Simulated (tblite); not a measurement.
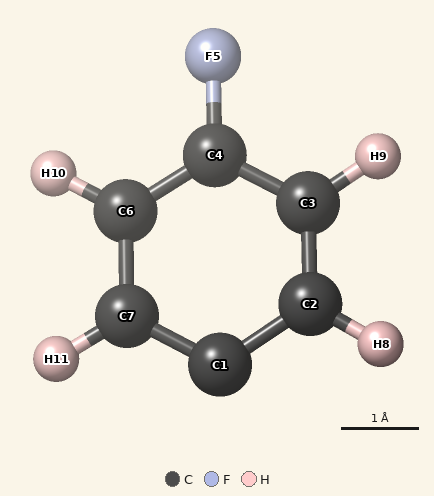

*The input geometry (ball-and-stick view, seen at an oblique angle; atoms are numbered from 1 in the order of the input).*

Bond lengths as drawn: C–C 1.36 to 1.42 Å, C–F 1.34 Å and C–H 1.08 to 1.10 Å.

Geometry relaxation, with input and output: C6H4F (charge +1)

The run: geometry relaxation of C6H4F, charge +1. Method and program: GFN2-xTB geometry optimisation, gas phase (tblite 0.8.0).

Input:
```
{"job": {"kind": "relax", "xc": "GFN2-xTB", "basis": "xTB"}, "charge": 1, "multiplicity": 1}
C      0.426300    -0.327700    -0.256000
C     -0.533500    -1.172300    -0.871900
C     -1.866000    -0.992600    -0.659500
C     -2.321000     0.090800     0.106100
F     -3.631200     0.258600     0.318100
C     -1.424500     0.935500     0.717100
C     -0.043100     0.746400     0.527700
H     -0.138400    -1.994700    -1.456200
H     -2.611100    -1.653200    -1.123700
H     -1.792900     1.758600     1.344000
H      0.651000     1.421200     1.008800
```

The first line tells a small driver script what to run in tblite; the rest is the geometry in Å.

Launch command:
```bash
OMP_NUM_THREADS=1 python <driver script> task.json out
```

Output:
```
step      E/eV     max force
  0    -517.04224    6.830
  1    -517.68975    2.740
  2    -517.88058    1.626
  3    -518.00796    0.973
  4    -518.03765    0.696
  5    -518.04933    0.290
  6    -518.05408    0.183
  7    -518.05642    0.131
  8    -518.05754    0.103
  9    -518.05798    0.076
 10    -518.05839    0.056
 11    -518.05876    0.052
 12    -518.05896    0.033
 13    -518.05904    0.024
 14    -518.05908    0.016
 15    -518.05910    0.013
 16    -518.05911    0.007
```

Trajectory as extended XYZ (Å, eV, eV/Å), 17 frames, from step=0 to step=16:
```
11
Properties=species:S:1:pos:R:3:forces:R:3 step=0 energy=-517.04224
C     0.4263   -0.3277   -0.2560   -6.6050   1.4090   1.0180
C    -0.5335   -1.1723   -0.8719    4.2400   0.3100   0.3700
C    -1.8660   -0.9926   -0.6595   -1.3960   0.3560   0.0030
C    -2.3210    0.0908    0.1061   -0.5340  -0.5570   0.0950
F    -3.6312    0.2586    0.3181    0.9530  -0.1270  -0.2900
C    -1.4245    0.9355    0.7171    0.5150   0.3470   0.1480
C    -0.0431    0.7464    0.5277    2.2100  -1.5490  -1.1450
H    -0.1384   -1.9947   -1.4562   -0.2940  -0.1730  -0.1840
H    -2.6111   -1.6532   -1.1237    0.4930   0.0990   0.1000
H    -1.7929    1.7586    1.3440    0.4250  -0.2590  -0.2240
H     0.6510    1.4212    1.0088   -0.0050   0.1460   0.1080
11
Properties=species:S:1:pos:R:3:forces:R:3 step=1 energy=-517.68975
C     0.3319   -0.3076   -0.2414   -2.7330   0.1760   0.0730
C    -0.4729   -1.1678   -0.8666   -0.5550  -0.5280  -0.1330
C    -1.8860   -0.9876   -0.6594    1.2080   0.0880  -0.2250
C    -2.3286    0.0829    0.1075    0.5570  -0.1290   0.2180
F    -3.6176    0.2568    0.3139    0.1740   0.0030  -0.1060
C    -1.4172    0.9404    0.7192    0.7810  -0.2570  -0.2780
C    -0.0116    0.7242    0.5113   -0.1700   1.2430   0.9620
H    -0.1426   -1.9972   -1.4589    0.0310  -0.3090  -0.2710
H    -2.6041   -1.6518   -1.1222    0.2440  -0.1430  -0.0930
H    -1.7869    1.7549    1.3408    0.4000  -0.0900  -0.1070
H     0.6509    1.4232    1.0104    0.0630  -0.0530  -0.0410
11
Properties=species:S:1:pos:R:3:forces:R:3 step=2 energy=-517.88058
C     0.2663   -0.3004   -0.2371   -0.9980   0.6730   0.4380
C    -0.4694   -1.1757   -0.8677   -1.0360  -1.0880  -0.6210
C    -1.8700   -0.9850   -0.6632    0.2280  -0.0830  -0.2070
C    -2.3209    0.0790    0.1114    0.5400  -0.1530   0.0700
F    -3.6118    0.2564    0.3113    0.2850  -0.0320  -0.1030
C    -1.4026    0.9372    0.7150    0.1430   0.0760   0.0420
C    -0.0077    0.7403    0.5240   -0.4750   0.7620   0.5970
H    -0.1430   -2.0029   -1.4639    0.1030  -0.2780  -0.2400
H    -2.5985   -1.6539   -1.1235    0.3890   0.0140   0.0030
H    -1.7789    1.7526    1.3383    0.3900  -0.1480  -0.1530
H     0.6520    1.4228    1.0100    0.4300   0.2580   0.1750
11
Properties=species:S:1:pos:R:3:forces:R:3 step=3 energy=-518.00796
C     0.1853   -0.2752   -0.2207   -0.2210  -0.7530  -0.5760
C    -0.4828   -1.2075   -0.8833   -0.2860   0.4980   0.4100
C    -1.8586   -0.9847   -0.6707   -0.3090  -0.2370  -0.1460
C    -2.3040    0.0714    0.1158    0.1950   0.0860   0.0650
F    -3.5986    0.2551    0.3063    0.3790  -0.0580  -0.0780
C    -1.3891    0.9382    0.7140   -0.8610   0.1630   0.2060
C    -0.0119    0.7651    0.5436   -0.1180   0.4290   0.3190
H    -0.1413   -2.0138   -1.4735    0.3110  -0.5660  -0.4370
H    -2.5840   -1.6545   -1.1239    0.1590  -0.0350  -0.0480
H    -1.7631    1.7467    1.3324    0.1680   0.0680   0.0160
H     0.6636    1.4296    1.0146    0.5820   0.4050   0.2700
11
Properties=species:S:1:pos:R:3:forces:R:3 step=4 energy=-518.03765
C     0.1591   -0.2792   -0.2245    0.3130   0.5140   0.3500
C    -0.4901   -1.2088   -0.8815   -0.1170  -0.3920  -0.2750
C    -1.8605   -0.9882   -0.6749   -0.4200   0.0320   0.0920
C    -2.2966    0.0705    0.1179   -0.1020  -0.1290  -0.1310
F    -3.5892    0.2538    0.3038    0.1720  -0.0520  -0.0500
C    -1.3982    0.9410    0.7169   -0.1240   0.0840   0.1280
C    -0.0144    0.7779    0.5534   -0.1590  -0.3480  -0.2480
H    -0.1363   -2.0252   -1.4827    0.1070  -0.0990  -0.0880
H    -2.5776   -1.6551   -1.1246   -0.0640  -0.1700  -0.1420
H    -1.7562    1.7461    1.3309   -0.0450   0.2920   0.1930
H     0.6755    1.4375    1.0199    0.4390   0.2690   0.1710
11
Properties=species:S:1:pos:R:3:forces:R:3 step=5 energy=-518.04933
C     0.1594   -0.2760   -0.2227    0.1260   0.0500   0.0220
C    -0.4928   -1.2116   -0.8830   -0.0090  -0.1700  -0.1200
C    -1.8653   -0.9885   -0.6744   -0.1380  -0.0930  -0.0150
C    -2.2968    0.0691    0.1167   -0.0510  -0.0080  -0.0350
F    -3.5855    0.2530    0.3028   -0.0190  -0.0270  -0.0250
C    -1.4022    0.9422    0.7189   -0.0360   0.0690   0.1030
C    -0.0170    0.7764    0.5524    0.0590   0.0840   0.0640
H    -0.1336   -2.0289   -1.4857    0.0570  -0.0040  -0.0160
H    -2.5779   -1.6578   -1.1269   -0.0920  -0.1580  -0.1310
H    -1.7560    1.7503    1.3336   -0.0500   0.2390   0.1570
H     0.6833    1.4423    1.0230    0.1520   0.0180  -0.0050
11
Properties=species:S:1:pos:R:3:forces:R:3 step=6 energy=-518.05408
C     0.1613   -0.2755   -0.2227   -0.0670  -0.0380  -0.0310
C    -0.4942   -1.2149   -0.8851    0.0140   0.0750   0.0570
C    -1.8696   -0.9907   -0.6748    0.0570  -0.1070  -0.0470
C    -2.2976    0.0687    0.1158    0.0240   0.0240   0.0070
F    -3.5843    0.2521    0.3018   -0.1180  -0.0110  -0.0120
C    -1.4051    0.9441    0.7217    0.0740   0.0610   0.0760
C    -0.0166    0.7785    0.5541    0.0280   0.0260   0.0250
H    -0.1313   -2.0309   -1.4876    0.0430   0.0030  -0.0090
H    -2.5797   -1.6619   -1.1303   -0.0850  -0.1250  -0.1040
H    -1.7567    1.7565    1.3376   -0.0310   0.1410   0.0880
H     0.6893    1.4445    1.0241    0.0610  -0.0490  -0.0510
11
Properties=species:S:1:pos:R:3:forces:R:3 step=7 energy=-518.05642
C     0.1599   -0.2748   -0.2226   -0.0940  -0.0540  -0.0380
C    -0.4951   -1.2158   -0.8854    0.0510   0.0710   0.0520
C    -1.8711   -0.9938   -0.6759    0.0380  -0.0530  -0.0190
C    -2.2972    0.0687    0.1154    0.0200   0.0300   0.0280
F    -3.5854    0.2514    0.3010   -0.0690  -0.0120  -0.0170
C    -1.4054    0.9463    0.7248    0.0270   0.0300   0.0400
C    -0.0164    0.7796    0.5551    0.0550   0.0450   0.0390
H    -0.1291   -2.0324   -1.4891    0.0190   0.0560   0.0320
H    -2.5819   -1.6664   -1.1341   -0.0370  -0.0660  -0.0590
H    -1.7573    1.7623    1.3412   -0.0050   0.0530   0.0270
H     0.6944    1.4454    1.0242   -0.0050  -0.1000  -0.0850
11
Properties=species:S:1:pos:R:3:forces:R:3 step=8 energy=-518.05754
C     0.1574   -0.2743   -0.2224   -0.0570  -0.0140  -0.0070
C    -0.4948   -1.2162   -0.8854    0.0080   0.0550   0.0410
C    -1.8719   -0.9961   -0.6766    0.0120  -0.0040   0.0080
C    -2.2967    0.0689    0.1156   -0.0030   0.0090   0.0230
F    -3.5867    0.2507    0.3001   -0.0070  -0.0130  -0.0200
C    -1.4052    0.9481    0.7272    0.0070   0.0020   0.0100
C    -0.0155    0.7807    0.5562   -0.0100  -0.0030   0.0060
H    -0.1275   -2.0321   -1.4893    0.0200   0.0560   0.0330
H    -2.5834   -1.6699   -1.1371    0.0080  -0.0130  -0.0190
H    -1.7575    1.7662    1.3435    0.0110   0.0020  -0.0080
H     0.6974    1.4442    1.0228    0.0110  -0.0770  -0.0680
11
Properties=species:S:1:pos:R:3:forces:R:3 step=9 energy=-518.05798
C     0.1555   -0.2739   -0.2222   -0.0110   0.0100   0.0110
C    -0.4947   -1.2156   -0.8849   -0.0200   0.0140   0.0120
C    -1.8721   -0.9969   -0.6767   -0.0180   0.0180   0.0210
C    -2.2966    0.0691    0.1160   -0.0030  -0.0080   0.0120
F    -3.5872    0.2502    0.2995    0.0100  -0.0100  -0.0170
C    -1.4049    0.9487    0.7282   -0.0220  -0.0100  -0.0010
C    -0.0155    0.7809    0.5566   -0.0320  -0.0120  -0.0010
H    -0.1266   -2.0309   -1.4887    0.0220   0.0490   0.0280
H    -2.5838   -1.6713   -1.1385    0.0300   0.0120   0.0000
H    -1.7574    1.7677    1.3443    0.0150  -0.0120  -0.0160
H     0.6988    1.4425    1.0211    0.0300  -0.0510  -0.0480
11
Properties=species:S:1:pos:R:3:forces:R:3 step=10 energy=-518.05839
C     0.1539   -0.2736   -0.2218    0.0260   0.0230   0.0220
C    -0.4950   -1.2148   -0.8842   -0.0420  -0.0170  -0.0090
C    -1.8726   -0.9973   -0.6763   -0.0270   0.0220   0.0200
C    -2.2966    0.0691    0.1166   -0.0190  -0.0160   0.0040
F    -3.5876    0.2496    0.2985    0.0150  -0.0050  -0.0120
C    -1.4051    0.9491    0.7291   -0.0320  -0.0140  -0.0060
C    -0.0161    0.7809    0.5569   -0.0430  -0.0150  -0.0050
H    -0.1254   -2.0288   -1.4876    0.0240   0.0300   0.0140
H    -2.5835   -1.6723   -1.1397    0.0380   0.0280   0.0130
H    -1.7571    1.7688    1.3446    0.0120  -0.0150  -0.0160
H     0.7006    1.4399    1.0186    0.0470  -0.0190  -0.0240
11
Properties=species:S:1:pos:R:3:forces:R:3 step=11 energy=-518.05876
C     0.1528   -0.2732   -0.2213    0.0380   0.0190   0.0210
C    -0.4960   -1.2139   -0.8834   -0.0360  -0.0330  -0.0190
C    -1.8734   -0.9974   -0.6756   -0.0210   0.0200   0.0150
C    -2.2970    0.0689    0.1174   -0.0200  -0.0180  -0.0020
F    -3.5879    0.2489    0.2974   -0.0030   0.0020  -0.0020
C    -1.4059    0.9493    0.7298   -0.0310  -0.0150  -0.0090
C    -0.0174    0.7807    0.5573   -0.0290  -0.0090  -0.0040
H    -0.1236   -2.0261   -1.4863    0.0230   0.0070  -0.0020
H    -2.5827   -1.6729   -1.1408    0.0290   0.0300   0.0170
H    -1.7566    1.7696    1.3446    0.0030  -0.0100  -0.0100
H     0.7032    1.4367    1.0155    0.0470   0.0060  -0.0040
11
Properties=species:S:1:pos:R:3:forces:R:3 step=12 energy=-518.05896
C     0.1527   -0.2731   -0.2210    0.0200   0.0050   0.0110
C    -0.4970   -1.2135   -0.8829   -0.0110  -0.0220  -0.0120
C    -1.8740   -0.9972   -0.6750   -0.0040   0.0090   0.0040
C    -2.2977    0.0686    0.1179   -0.0240  -0.0080   0.0000
F    -3.5884    0.2485    0.2967   -0.0180   0.0060   0.0040
C    -1.4070    0.9491    0.7301   -0.0130  -0.0080  -0.0050
C    -0.0186    0.7805    0.5575   -0.0060  -0.0010   0.0000
H    -0.1221   -2.0243   -1.4854    0.0170  -0.0070  -0.0120
H    -2.5817   -1.6727   -1.1411    0.0120   0.0200   0.0130
H    -1.7562    1.7699    1.3445   -0.0050  -0.0050  -0.0050
H     0.7054    1.4347    1.0134    0.0310   0.0120   0.0020
11
Properties=species:S:1:pos:R:3:forces:R:3 step=13 energy=-518.05904
C     0.1531   -0.2732   -0.2208    0.0000  -0.0060   0.0040
C    -0.4974   -1.2135   -0.8828    0.0090  -0.0080  -0.0020
C    -1.8742   -0.9970   -0.6747    0.0060   0.0040   0.0010
C    -2.2984    0.0684    0.1181   -0.0140   0.0000   0.0030
F    -3.5889    0.2485    0.2965   -0.0230   0.0060   0.0050
C    -1.4076    0.9488    0.7301   -0.0020  -0.0040  -0.0020
C    -0.0190    0.7804    0.5575    0.0080   0.0030   0.0020
H    -0.1213   -2.0238   -1.4853    0.0110  -0.0090  -0.0120
H    -2.5812   -1.6723   -1.1410   -0.0020   0.0090   0.0050
H    -1.7562    1.7699    1.3443   -0.0080  -0.0020  -0.0020
H     0.7067    1.4342    1.0126    0.0140   0.0070  -0.0010
11
Properties=species:S:1:pos:R:3:forces:R:3 step=14 energy=-518.05908
C     0.1532   -0.2733   -0.2206   -0.0100  -0.0100   0.0010
C    -0.4974   -1.2137   -0.8828    0.0150   0.0020   0.0030
C    -1.8742   -0.9968   -0.6745    0.0090   0.0000  -0.0010
C    -2.2989    0.0683    0.1182   -0.0080   0.0050   0.0040
F    -3.5896    0.2487    0.2966   -0.0150   0.0030   0.0030
C    -1.4079    0.9486    0.7300    0.0050   0.0000   0.0010
C    -0.0191    0.7804    0.5576    0.0100   0.0030   0.0020
H    -0.1208   -2.0238   -1.4856    0.0070  -0.0050  -0.0090
H    -2.5810   -1.6718   -1.1408   -0.0070   0.0020   0.0010
H    -1.7564    1.7698    1.3441   -0.0080  -0.0010  -0.0020
H     0.7074    1.4341    1.0124    0.0020   0.0010  -0.0040
11
Properties=species:S:1:pos:R:3:forces:R:3 step=15 energy=-518.05910
C     0.1531   -0.2735   -0.2204   -0.0100  -0.0080   0.0010
C    -0.4972   -1.2139   -0.8829    0.0110   0.0040   0.0040
C    -1.8740   -0.9966   -0.6745    0.0060   0.0000   0.0000
C    -2.2994    0.0683    0.1183    0.0020   0.0040   0.0030
F    -3.5902    0.2488    0.2967   -0.0050   0.0010   0.0010
C    -1.4079    0.9485    0.7300    0.0050   0.0020   0.0030
C    -0.0189    0.7805    0.5577    0.0060   0.0010   0.0020
H    -0.1203   -2.0239   -1.4859    0.0030  -0.0010  -0.0050
H    -2.5809   -1.6715   -1.1406   -0.0080   0.0000  -0.0010
H    -1.7566    1.7697    1.3440   -0.0070   0.0000  -0.0010
H     0.7080    1.4342    1.0122   -0.0040  -0.0020  -0.0060
11
Properties=species:S:1:pos:R:3:forces:R:3 step=16 energy=-518.05911
C     0.1529   -0.2736   -0.2202   -0.0040  -0.0050   0.0030
C    -0.4970   -1.2141   -0.8829    0.0040   0.0010   0.0020
C    -1.8739   -0.9965   -0.6744    0.0020  -0.0010   0.0000
C    -2.2996    0.0683    0.1184    0.0040   0.0020   0.0010
F    -3.5905    0.2489    0.2967    0.0040   0.0000   0.0000
C    -1.4079    0.9485    0.7301    0.0020   0.0020   0.0030
C    -0.0188    0.7805    0.5577    0.0000  -0.0010   0.0010
H    -0.1200   -2.0240   -1.4861    0.0020   0.0010  -0.0030
H    -2.5810   -1.6714   -1.1406   -0.0050   0.0010  -0.0010
H    -1.7568    1.7697    1.3439   -0.0060   0.0000  -0.0010
H     0.7083    1.4342    1.0119   -0.0030  -0.0020  -0.0050
```

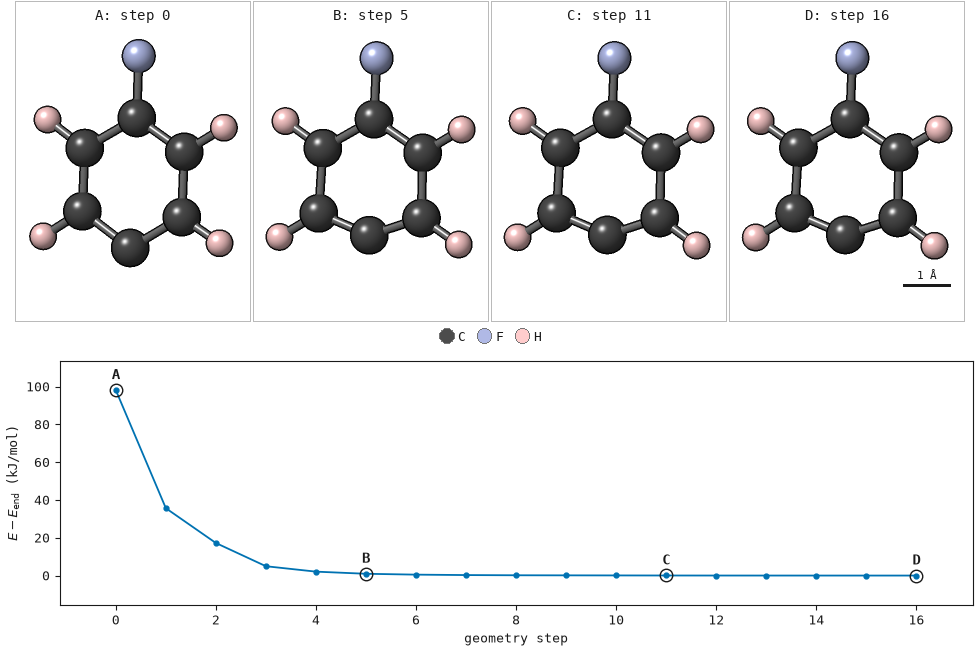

*Frames of the relaxation (ball-and-stick view, seen at a tilt) above the curves, on which the letters mark them (steps are counted from 0).*

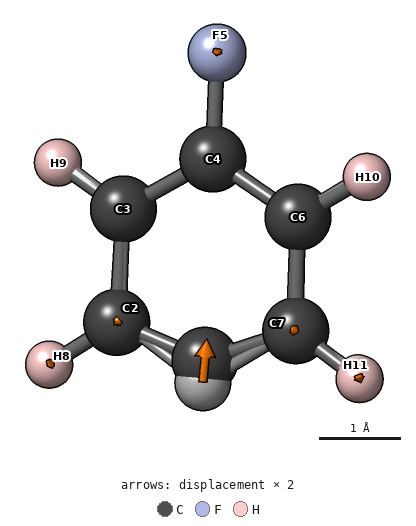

*Start (faint) and end (solid) with the displacements as orange arrows, magnified 2 times (ball-and-stick view, seen at a tilt). The two geometries are laid on each other by the best rigid fit.*

Over 16 geometry steps the energy falls by 98.1 kJ/mol. The largest force component goes from 6.6 to 0.006 eV/Å. C1 moves most after the best rigid fit: 0.28 Å. Largest moves by element: C 0.28 Å, H 0.06 Å, F 0.05 Å. Among the contacts that change: C1–C2 1.419 → 1.321 Å, C1–C7 1.410 → 1.321 Å, C2–C3 1.361 → 1.409 Å, C4–F5 1.338 → 1.316 Å. Among the angles that change: C2–C1–C7 118.0° → 143.1°, C1–C2–H8 116.1° → 130.0°, C1–C2–C3 121.0° → 107.2°. (Atoms are counted from 1 in the order of the input.)

Key numbers:

- outcome: converged
- total energy: −518.0591 eV
- hardware: 1 CPU thread, shared host
- peak memory: 0.34 GiB

Run time: the GFN2-xTB geometry optimisation behind this (11 atoms in its input) took 0.12 s (wall time) on one thread of Arm Neoverse N1. The machine was shared with other jobs, which can slow a run.
